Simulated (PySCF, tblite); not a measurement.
# C5H7CdN2+, a cluster of ions: infrared bands, interaction energy, NMR shifts and core binding energies, part 2 of 4

tblite 0.8.0 and PySCF 2.14.0. Atoms count from 0, parts from 1.

## (5) Interaction energy: PBE0-D3(BJ)/def2-SVPD

Job settings and geometry (Å):

```
{"job": {"kind": "inter", "xc": "PBE0", "basis": "def2-SVPD", "disp": "d3bj", "pairs": false}, "charge": 1, "multiplicity": 1, "parts": [{"atoms": "0-13", "charge": -1, "multiplicity": 1}, {"atoms": "14-14", "charge": 2, "multiplicity": 1}]}
C     -2.084473     0.559646    -0.296148
C     -1.124569    -0.607469    -0.085642
C      0.270298    -0.175452     0.222284
C      1.477173    -0.516558    -0.435319
C      2.507795     0.165222     0.231465
N      1.997793     0.791607     1.278540
N      0.583137     0.575843     1.269809
H     -1.747292     1.217207    -1.111729
H     -2.193738     1.162164     0.618728
H     -3.084304     0.188111    -0.560266
H     -1.481285    -1.243011     0.741608
H     -1.096282    -1.245508    -0.980137
H      1.594222    -1.287384    -1.197099
H      3.580469     0.155893     0.037220
Cd     0.980934     2.606110     1.957970
```

With the program's defaults for keys left out, this is: PBE0-D3(BJ)/def2-SVPD interaction energy, counterpoise and uncorrected, gas phase.

The program printed:

```text
part 1, own basis, geometry of the cluster
coarse grid: 11896 points
cycle   1  E = -303.5621756069  dE =  8.553e-01  |g| = 4.864e-01  |ddm| = 6.069e+00
cycle   2  E = -303.5256863343  dE =  3.649e-02  |g| = 6.579e-01  |ddm| = 7.509e+00
cycle   3  E = -303.6407248769  dE = -1.150e-01  |g| = 1.385e-01  |ddm| = 5.081e+00
cycle   4  E = -303.6441575687  dE = -3.433e-03  |g| = 6.773e-02  |ddm| = 4.021e-01
cycle   5  E = -303.6452622499  dE = -1.105e-03  |g| = 9.849e-03  |ddm| = 1.938e-01
cycle   6  E = -303.6452813956  dE = -1.915e-05  |g| = 4.313e-03  |ddm| = 3.095e-02
cycle   7  E = -303.6452859493  dE = -4.554e-06  |g| = 5.561e-04  |ddm| = 9.302e-03
final grid: 115632 points
cycle   8  E = -303.6830444855  dE = -3.041e-05  |g| = 7.039e-03  |ddm| = 1.357e-01
cycle   9  E = -303.6830379724  dE =  6.513e-06  |g| = 8.716e-03  |ddm| = 6.660e-02
cycle  10  E = -303.6830572386  dE = -1.927e-05  |g| = 1.774e-03  |ddm| = 3.905e-02
cycle  11  E = -303.6830580124  dE = -7.738e-07  |g| = 2.524e-04  |ddm| = 4.409e-03
cycle  12  E = -303.6830580263  dE = -1.393e-08  |g| = 6.002e-05  |ddm| = 9.561e-04
cycle  13  E = -303.6830580270  dE = -6.606e-10  |g| = 3.294e-05  |ddm| = 1.831e-04
cycle  14  E = -303.6830580273  dE = -2.541e-10  |g| = 5.003e-06  |ddm| = 7.217e-05
converged SCF energy = -303.6830580273

part 2, own basis, geometry of the cluster
coarse grid: 8208 points
cycle   1  E = -166.4794172913  dE = -1.287e+01  |g| = 1.205e+00  |ddm| = 3.267e+00
cycle   2  E = -166.6123633652  dE = -1.329e-01  |g| = 1.014e+00  |ddm| = 1.973e+00
cycle   3  E = -166.7824461171  dE = -1.701e-01  |g| = 1.173e-02  |ddm| = 7.796e-01
cycle   4  E = -166.7824791775  dE = -3.306e-05  |g| = 1.694e-03  |ddm| = 1.199e-02
cycle   5  E = -166.7824796132  dE = -4.357e-07  |g| = 6.102e-06  |ddm| = 1.573e-03
final grid: 14408 points
cycle   6  E = -166.7824801354  dE = -6.025e-12  |g| = 4.542e-06  |ddm| = 8.861e-06
converged SCF energy = -166.7824801354

part 1, own basis, relaxed alone
coarse grid: 11896 points
cycle   1  E = -303.5738317015  dE =  9.055e-01  |g| = 4.793e-01  |ddm| = 5.802e+00
cycle   2  E = -303.5417907313  dE =  3.204e-02  |g| = 6.366e-01  |ddm| = 7.309e+00
cycle   3  E = -303.6509791630  dE = -1.092e-01  |g| = 1.341e-01  |ddm| = 4.876e+00
cycle   4  E = -303.6541185997  dE = -3.139e-03  |g| = 6.725e-02  |ddm| = 4.188e-01
cycle   5  E = -303.6552096040  dE = -1.091e-03  |g| = 9.871e-03  |ddm| = 1.982e-01
cycle   6  E = -303.6552279749  dE = -1.837e-05  |g| = 4.866e-03  |ddm| = 3.236e-02
cycle   7  E = -303.6552335564  dE = -5.581e-06  |g| = 1.101e-03  |ddm| = 1.138e-02
final grid: 115632 points
cycle   8  E = -303.6935582692  dE = -3.169e-05  |g| = 6.999e-03  |ddm| = 1.374e-01
cycle   9  E = -303.6935509435  dE =  7.326e-06  |g| = 8.992e-03  |ddm| = 7.774e-02
cycle  10  E = -303.6935708333  dE = -1.989e-05  |g| = 1.762e-03  |ddm| = 4.603e-02
cycle  11  E = -303.6935715724  dE = -7.391e-07  |g| = 2.358e-04  |ddm| = 5.313e-03
cycle  12  E = -303.6935715838  dE = -1.136e-08  |g| = 1.011e-04  |ddm| = 9.893e-04
cycle  13  E = -303.6935715855  dE = -1.774e-09  |g| = 4.696e-05  |ddm| = 4.036e-04
cycle  14  E = -303.6935715860  dE = -4.751e-10  |g| = 9.989e-06  |ddm| = 1.494e-04
converged SCF energy = -303.6935715860

part 2, own basis, relaxed alone: E = -166.7824801354 (as before)

cluster
final grid: 130032 points
cycle   1  E = -470.1811053697  dE =  6.592e-01  |g| = 1.366e+00  |ddm| = 5.877e+00
cycle   2  E = -430.9945276229  dE =  3.919e+01  |g| = 1.115e+01  |ddm| = 6.917e+01
cycle   3  E = -469.6094997600  dE = -3.861e+01  |g| = 2.327e+00  |ddm| = 6.673e+01
cycle   4  E = -470.8640861543  dE = -1.255e+00  |g| = 7.841e-01  |ddm| = 4.838e+00
cycle   5  E = -471.0044616883  dE = -1.404e-01  |g| = 4.822e-01  |ddm| = 1.627e+00
cycle   6  E = -471.0751938977  dE = -7.073e-02  |g| = 1.442e-01  |ddm| = 9.895e-01
cycle   7  E = -471.0805945278  dE = -5.401e-03  |g| = 9.779e-02  |ddm| = 5.304e-01
cycle   8  E = -471.0834867902  dE = -2.892e-03  |g| = 1.409e-02  |ddm| = 2.027e-01
cycle   9  E = -471.0835216468  dE = -3.486e-05  |g| = 8.233e-03  |ddm| = 3.754e-02
cycle  10  E = -471.0835402263  dE = -1.858e-05  |g| = 2.523e-03  |ddm| = 1.263e-02
cycle  11  E = -471.0835418119  dE = -1.586e-06  |g| = 1.190e-03  |ddm| = 5.365e-03
cycle  12  E = -471.0835422080  dE = -3.961e-07  |g| = 3.416e-04  |ddm| = 2.190e-03
cycle  13  E = -471.0835422436  dE = -3.562e-08  |g| = 1.006e-04  |ddm| = 9.736e-04
cycle  14  E = -471.0835422473  dE = -3.654e-09  |g| = 2.389e-05  |ddm| = 2.419e-04
cycle  15  E = -471.0835422475  dE = -2.457e-10  |g| = 2.117e-05  |ddm| = 9.987e-05
converged SCF energy = -471.0835422475

part 1 in the basis of the cluster
final grid: 130032 points
cycle   1  E = -303.6862202563  dE = -3.162e-03  |g| = 8.038e-03  |ddm| = 2.985e+00
cycle   2  E = -303.6862409064  dE = -2.065e-05  |g| = 9.250e-03  |ddm| = 1.832e-01
cycle   3  E = -303.6862587161  dE = -1.781e-05  |g| = 3.811e-03  |ddm| = 3.929e-02
cycle   4  E = -303.6862621828  dE = -3.467e-06  |g| = 9.601e-04  |ddm| = 1.195e-02
cycle   5  E = -303.6862624430  dE = -2.602e-07  |g| = 1.928e-04  |ddm| = 3.263e-03
cycle   6  E = -303.6862624518  dE = -8.801e-09  |g| = 4.525e-05  |ddm| = 7.704e-04
cycle   7  E = -303.6862624523  dE = -4.922e-10  |g| = 2.112e-05  |ddm| = 1.670e-04
converged SCF energy = -303.6862624523

part 2 in the basis of the cluster
final grid: 130032 points
cycle   1  E = -166.7827854733  dE = -3.089e-04  |g| = 3.707e-03  |ddm| = 4.155e-01
cycle   2  E = -166.7827871208  dE = -1.647e-06  |g| = 2.303e-03  |ddm| = 1.299e-02
cycle   3  E = -166.7827879117  dE = -7.909e-07  |g| = 1.359e-04  |ddm| = 4.010e-03
cycle   4  E = -166.7827879149  dE = -3.216e-09  |g| = 4.053e-05  |ddm| = 2.269e-04
cycle   5  E = -166.7827879151  dE = -2.001e-10  |g| = 1.203e-06  |ddm| = 6.043e-05
converged SCF energy = -166.7827879151

Interaction energy (kcal/mol)
  counterpoise     -387.726
  uncorrected      -389.932
  dispersion part    -2.127
  deformation         6.603
  binding          -381.124

Decomposition of the uncorrected value (kcal/mol)
  electrostatic    -311.837
  Pauli              76.687
  orbital          -152.656
  dispersion         -2.127

Charge of each part in the cluster: -0.398 1.398
```

Wall time 65 s (1 thread of Intel Xeon 6975P-C, shared host); peak memory 0.64 GiB.

Contacts at this geometry (a selection, picked against the atoms' radii; other short pairs can be missing):

```csv
atoms,distance (Å),kind (by distance and angle),angle (°)
N6···Cd14,2.18,bonding distance,–
N5···Cd14,2.19,bonding distance,–
```

The decomposition goes in steps from the parts' own densities: electrostatics between them unchanged, then the rise on making their orbitals orthogonal (called Pauli here; it holds the exchange-correlation between the parts too, so it can be small or negative at long range), then orbital relaxation, then the dispersion term. Charges of the parts share the cluster's density out in proportion to the parts' own densities.

The SCF energies in the log hold no dispersion term; the tabulated energies do.

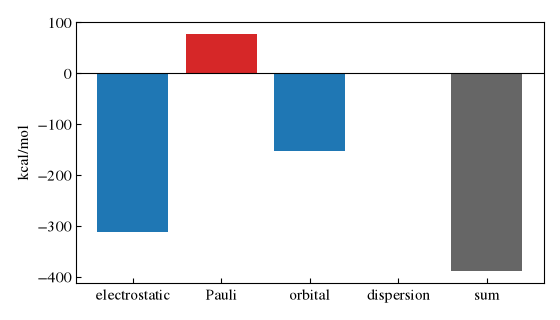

The terms of the uncorrected interaction energy.

The parts:

```csv
part,SMILES,deformation (kcal/mol),HOMO alone (eV),charge in the cluster (e)
1,CCc1cc[n-]n1,6.60,-1.09,-0.398
2,[Cd+2],0.00,-32.51,1.398
```

## (6) NMR shieldings: PBE0/def2-SVP+pcSseg-1

The job, as its differences from that of step 5:

```diff
@@ -1,2 +1,2 @@
-{"job": {"kind": "inter", "xc": "PBE0", "basis": "def2-SVPD", "disp": "d3bj", "pairs": false}, "charge": 1, "multiplicity": 1, "parts": [{"atoms": "0-13", "charge": -1, "multiplicity": 1}, {"atoms": "14-14", "charge": 2, "multiplicity": 1}]}
+{"job": {"kind": "nmr", "xc": "PBE0", "basis": {"default": "pcSseg-1", "Cd": "def2-SVP"}}, "charge": 1, "multiplicity": 1, "parts": [{"atoms": "0-13", "charge": -1, "multiplicity": 1}, {"atoms": "14-14", "charge": 2, "multiplicity": 1}]}
 C     -2.084473     0.559646    -0.296148
```

With the program's defaults for keys left out, this is: GIAO PBE0/pcSseg-1 Cd:def2-SVP NMR shielding, scalar relativity only through core potentials, gas phase.

The program printed:

```text
coarse grid: 61656 points
cycle   1  E = -469.4674741544  dE = -1.091e+01  |g| = 2.278e+00  |ddm| = 5.669e+00
cycle   2  E = -421.5184435837  dE =  4.795e+01  |g| = 8.460e+00  |ddm| = 3.386e+01
cycle   3  E = -471.0662788932  dE = -4.955e+01  |g| = 7.642e-01  |ddm| = 3.344e+01
cycle   4  E = -470.9069014060  dE =  1.594e-01  |g| = 1.218e+00  |ddm| = 2.310e+00
cycle   5  E = -471.2386825399  dE = -3.318e-01  |g| = 1.574e-01  |ddm| = 9.565e-01
cycle   6  E = -471.2475374121  dE = -8.855e-03  |g| = 6.198e-02  |ddm| = 2.822e-01
cycle   7  E = -471.2482386973  dE = -7.013e-04  |g| = 2.650e-02  |ddm| = 6.341e-02
cycle   8  E = -471.2484614341  dE = -2.227e-04  |g| = 7.341e-03  |ddm| = 3.739e-02
cycle   9  E = -471.2484678079  dE = -6.374e-06  |g| = 4.744e-03  |ddm| = 1.007e-02
cycle  10  E = -471.2484753608  dE = -7.553e-06  |g| = 8.036e-04  |ddm| = 6.854e-03
final grid: 130032 points
cycle  11  E = -471.2485271937  dE =  6.306e-07  |g| = 1.798e-03  |ddm| = 4.072e-03
cycle  12  E = -471.2485226526  dE =  4.541e-06  |g| = 4.302e-03  |ddm| = 8.773e-03
cycle  13  E = -471.2485280877  dE = -5.435e-06  |g| = 4.056e-04  |ddm| = 6.585e-03
cycle  14  E = -471.2485281315  dE = -4.385e-08  |g| = 1.118e-04  |ddm| = 6.594e-04
cycle  15  E = -471.2485281354  dE = -3.847e-09  |g| = 2.194e-05  |ddm| = 1.390e-04
cycle  16  E = -471.2485281359  dE = -5.455e-10  |g| = 1.258e-05  |ddm| = 9.298e-05
converged SCF energy = -471.2485281359

GIAO shielding tensors (ppm)
atom      isotropic    diamagn.    paramagn.     s11        s22        s33       span
  0 C      171.188     246.029     -74.842    159.940    169.427    184.196     24.256
  1 C      162.250     244.076     -81.826    148.594    164.189    173.968     25.375
  2 C       12.479     255.357    -242.878    -65.990    -11.862    115.289    181.278
  3 C       46.146     253.094    -206.948    -65.866     24.363    179.939    245.804
  4 C       27.826     251.345    -223.519    -57.534     18.470    122.541    180.076
  5 N      -84.420     324.697    -409.116   -324.852   -156.336    227.928    552.780
  6 N      -70.517     318.598    -389.114   -302.544   -135.704    226.696    529.240
  7 H       30.260      28.923       1.337     27.024     27.857     35.898      8.874
  8 H       30.060      29.223       0.837     24.564     30.262     35.355     10.791
  9 H       29.393      26.500       2.893     24.524     26.404     37.250     12.726
 10 H       27.900      28.066      -0.166     24.599     25.872     33.229      8.630
 11 H       28.381      29.630      -1.250     22.427     27.721     34.994     12.567
 12 H       23.308      30.179      -6.870     17.199     25.581     27.145      9.945
 13 H       22.759      27.138      -4.379     19.947     22.608     25.723      5.776
 14 Cd         nan         nan         nan        nan        nan        nan        nan

== part 1 alone, relaxed ==
coarse grid: 11896 points
cycle   1  E = -303.7369381359  dE =  9.705e-01  |g| = 4.973e-01  |ddm| = 3.466e+00
cycle   2  E = -303.7266682038  dE =  1.027e-02  |g| = 5.892e-01  |ddm| = 1.792e+00
cycle   3  E = -303.8144049509  dE = -8.774e-02  |g| = 1.257e-01  |ddm| = 9.579e-01
cycle   4  E = -303.8169095390  dE = -2.505e-03  |g| = 6.774e-02  |ddm| = 1.598e-01
cycle   5  E = -303.8179948530  dE = -1.085e-03  |g| = 7.274e-03  |ddm| = 7.888e-02
cycle   6  E = -303.8180031145  dE = -8.262e-06  |g| = 4.247e-03  |ddm| = 1.100e-02
cycle   7  E = -303.8180073929  dE = -4.278e-06  |g| = 8.931e-04  |ddm| = 4.452e-03
final grid: 115632 points
cycle   8  E = -303.8573270285  dE = -3.072e-05  |g| = 7.102e-03  |ddm| = 3.072e-02
cycle   9  E = -303.8573227241  dE =  4.304e-06  |g| = 8.436e-03  |ddm| = 1.687e-02
cycle  10  E = -303.8573395111  dE = -1.679e-05  |g| = 1.519e-03  |ddm| = 9.019e-03
cycle  11  E = -303.8573400390  dE = -5.279e-07  |g| = 2.486e-04  |ddm| = 1.591e-03
cycle  12  E = -303.8573400515  dE = -1.251e-08  |g| = 9.180e-05  |ddm| = 2.971e-04
cycle  13  E = -303.8573400531  dE = -1.561e-09  |g| = 3.816e-05  |ddm| = 1.181e-04
cycle  14  E = -303.8573400533  dE = -2.873e-10  |g| = 1.074e-05  |ddm| = 4.065e-05
converged SCF energy = -303.8573400533

GIAO shielding tensors (ppm)
atom      isotropic    diamagn.    paramagn.     s11        s22        s33       span
  0 C      161.651     246.852     -85.200    147.533    153.660    183.760     36.227
  1 C      156.496     243.764     -87.268    148.746    150.530    170.211     21.465
  2 C       35.659     251.323    -215.664    -51.390     34.163    124.205    175.595
  3 C       88.522     253.115    -164.593      8.971    100.710    155.886    146.915
  4 C       47.379     251.975    -204.596    -49.070     72.837    118.370    167.440
  5 N     -106.252     330.815    -437.067   -341.768   -145.826    168.839    510.607
  6 N     -106.349     329.397    -435.746   -319.283   -149.236    149.473    468.756
  7 H       30.428      30.565      -0.138     26.219     29.893     35.170      8.951
  8 H       30.253      30.111       0.142     26.407     29.374     34.978      8.571
  9 H       30.523      29.053       1.470     26.717     27.439     37.412     10.695
 10 H       28.661      30.143      -1.482     24.525     27.784     33.674      9.150
 11 H       28.953      30.524      -1.571     24.645     28.325     33.889      9.244
 12 H       25.782      33.505      -7.723     24.517     25.259     27.571      3.055
 13 H       24.299      31.038      -6.740     22.798     24.441     25.657      2.859

== part 2 alone, relaxed ==
coarse grid: 8208 points
cycle   1  E = -166.4976166147  dE = -1.287e+01  |g| = 1.135e+00  |ddm| = 3.089e+00
cycle   2  E = -166.6326709497  dE = -1.351e-01  |g| = 9.296e-01  |ddm| = 1.720e+00
cycle   3  E = -166.7824489469  dE = -1.498e-01  |g| = 1.002e-02  |ddm| = 6.768e-01
cycle   4  E = -166.7824734164  dE = -2.447e-05  |g| = 1.461e-03  |ddm| = 1.062e-02
cycle   5  E = -166.7824737614  dE = -3.450e-07  |g| = 5.699e-06  |ddm| = 1.193e-03
final grid: 14408 points
cycle   6  E = -166.7824742834  dE = -5.258e-12  |g| = 4.083e-06  |ddm| = 8.166e-06
converged SCF energy = -166.7824742834

GIAO shielding tensors (ppm)
atom      isotropic    diamagn.    paramagn.     s11        s22        s33       span
  0 Cd         nan         nan         nan        nan        nan        nan        nan
```

Wall time 40 s (1 thread of Intel Xeon 6975P-C, shared host); peak memory 0.98 GiB.

The references, computed at this level on geometries of the same kind, shield at (ppm): 1H TMS 31.27, 13C TMS 184.4, 15N NH3 265.7. Their shielding less the atom's gives the shift. The references are single molecules in the gas phase, so shifts against H2O, NH3, PH3, H3PO4 or CFCl3 are not on the usual liquid scales and can be off by tens of ppm.

```csv
atoms,environment,σ (ppm),δ (ppm)
C2,"carbon bonded to 2 C, N",12.5,171.9
C4,"carbon bonded to C, N, H",27.8,156.6
C3,"carbon bonded to 2 C, H",46.1,138.3
C1,"carbon bonded to 2 C, 2 H",162.3,22.2
C0,"carbon bonded to C, 3 H",171.2,13.2
H13,"hydrogen on a carbon bonded to C, N",22.76,8.51
H12,hydrogen on a carbon bonded to 2 C,23.31,7.96
H10,hydrogen on a carbon bonded to 2 C,27.90,3.37
H11,hydrogen on a carbon bonded to 2 C,28.38,2.89
H9,hydrogen on a carbon bonded to C,29.39,1.87
H8,hydrogen on a carbon bonded to C,30.06,1.21
H7,hydrogen on a carbon bonded to C,30.26,1.01
N5,"nitrogen bonded to C, Cd, N",-84.4,350.1
N6,"nitrogen bonded to C, Cd, N",-70.5,336.2
```

Atoms past Kr carry core potentials, so their printed shieldings have no meaning and are left out of the table.

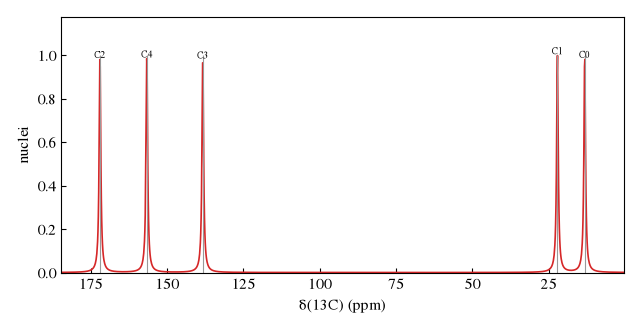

13C lines at the computed shifts, without couplings. Lines are broadened to a width of 0.63 ppm (Lorentzian).

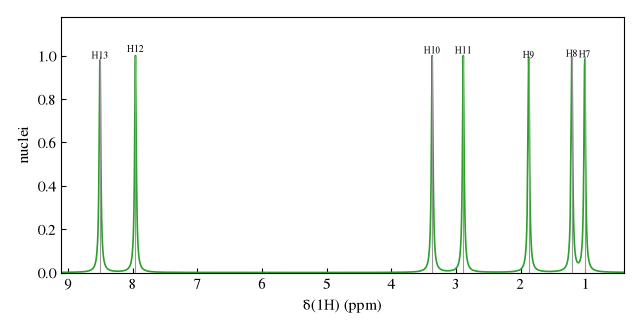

1H lines at the computed shifts, without couplings. Lines are broadened to a width of 0.03 ppm (Lorentzian).

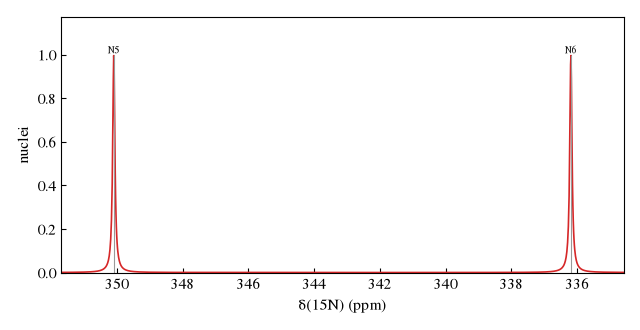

15N lines at the computed shifts, without couplings. Lines are broadened to a width of 0.08 ppm (Lorentzian).

Charges from the same density, by scheme (e):

```csv
atoms,Mulliken,ESP fit
C0,-0.30,-0.28
C1,-0.14,-0.32
C2,0.18,0.37
C3,-0.23,-0.15
C4,0.24,0.01
N5,-0.38,-0.38
N6,-0.43,-0.33
Cd14,1.03,1.08
```

ESP fit charges:

C0 -0.28; C1 -0.32; C2 0.37; C3 -0.15; C4 0.01; N5 -0.38; N6 -0.33; H7 0.08; H8 0.05; H9 0.17; H10 0.17; H11 0.14; H12 0.18; H13 0.21; Cd14 1.08

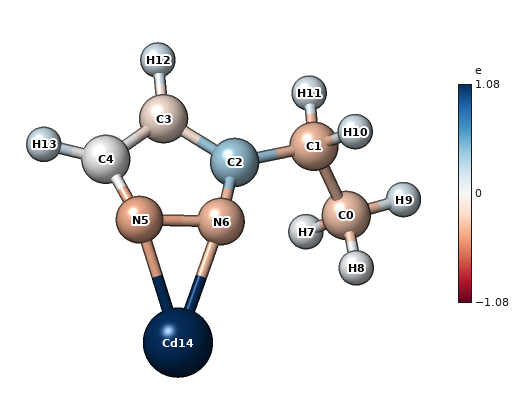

ESP fit charges, as colours on the atoms.

Mayer bond orders: C0–C1 1.05, C1–C2 1.02, C2–C3 1.23, C3–C4 1.31, C4–N5 1.41, N5–N6 0.94, N6–C2 1.34, N5–Cd14 0.49, N6–Cd14 0.48.

With diffuse functions Mulliken charges and Mayer bond orders lose their meaning; the other schemes are steadier.

Ring of atoms C2, C3, C4, N5, N6: NICS(0) -9.7, NICS(1) -9.4, NICS(1)zz -23.1 ppm (means of both faces; NICS(1) differs between them: -11.4 and -7.4).

The two faces differ (NICS(1)zz -26.1 and -20.0 ppm).

Against the parts alone, each relaxed by itself:

```csv
atom,σ alone (ppm),σ in the cluster,shift on binding (ppm)
C3,88.52,46.15,+42.38
N6,-106.35,-70.52,-35.83
C2,35.66,12.48,+23.18
N5,-106.25,-84.42,-21.83
C4,47.38,27.83,+19.55
H12,25.78,23.31,+2.47
H13,24.30,22.76,+1.54
H9,30.52,29.39,+1.13
H10,28.66,27.90,+0.76
```

(Continued in part 3 of 4.)
